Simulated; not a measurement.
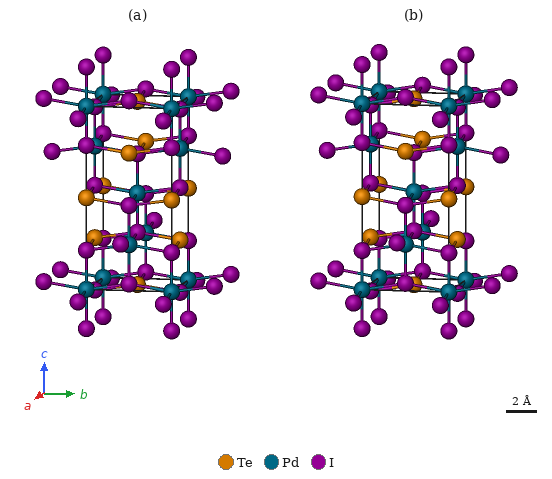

The structure of crystalline TePdI₂ (built on the MgZrN2-141 type type) before (left) and after (right) a relaxation, at one scale.

A ball-and-stick model of the conventional cell (2 times the calculation's cell), seen slightly off an axis. Lengths and directions refer to the drawn axes.

Level of theory: DFT, r2SCAN+rVV10, plane waves, PAW.

The input:
```yaml
crystal:
  lattice:
    - [-2.9752170801, 2.9752170801, 6.3327938132]
    - [2.9752170801, -2.9752170801, 6.3327938132]
    - [2.9752170801, 2.9752170801, -6.3327938132]
  atoms:
    - { symbol: Te, position: [0.5, 0.5, 0.0] }
    - { symbol: Te, position: [0.25, 0.75, 0.5] }
    - { symbol: Pd, position: [0.75, 0.25, 0.5] }
    - { symbol: Pd, position: [0.0, 0.0, 0.0] }
    - { symbol: I, position: [0.535939154, 0.035939154, 0.5] }
    - { symbol: I, position: [0.214060846, 0.214060846, 0.0] }
    - { symbol: I, position: [0.964060846, 0.464060846, 0.5] }
    - { symbol: I, position: [0.785939154, 0.785939154, 0.0] }
kpoints:
  mp_grid: { grid: [6, 6, 6] }
hamiltonian:
  xc: r2scan
  dispersion: rvv10
scf:
  occupations: { method: fermi_dirac, width: 0.03 }
relax:
  f_tol: 0.01
  cell: {}
  max_steps: 120
```

Run as
```bash
dft run input.yaml --threads 4 --pin off --max-ram 4608MiB --backend cpu --events-out ev --progress --plain --runs-dir out
```

Q: Summarise the run.

A: The energy falls by 95.3 meV per cell of the calculation in 4 accepted moves (5 points after the start). The largest force component goes from 0.13 to 0.00059 eV/Å. The pressure goes from 2.40 to 0.01 GPa. At 1 point the geometry stayed and the basis and grid were re-selected for the new cell (energy shift of 4.7 meV per cell of the calculation at most each time). The largest moves relative to the cell, 0.054 Å, are those of I5, I6, I7 and I8. I8 goes along +c. Te and Pd stay in place. The volume changes by +5.1 %, with a = b 5.950 → 6.053 Å (+1.7 %), c 12.666 → 12.859 Å (+1.5 %). Near-neighbour distances that change, for instance: Te1–I5 3.010 → 3.070 Å, Pd3–I6 3.010 → 3.070 Å, Pd3–I5 2.711 → 2.699 Å. The space group stays I4_1/amd (No. 141). The run took 66 s on 4 threads of AMD EPYC 9R45 96-Core Processor (Zen 5), with other jobs on the host, peak memory 2.3 GiB.
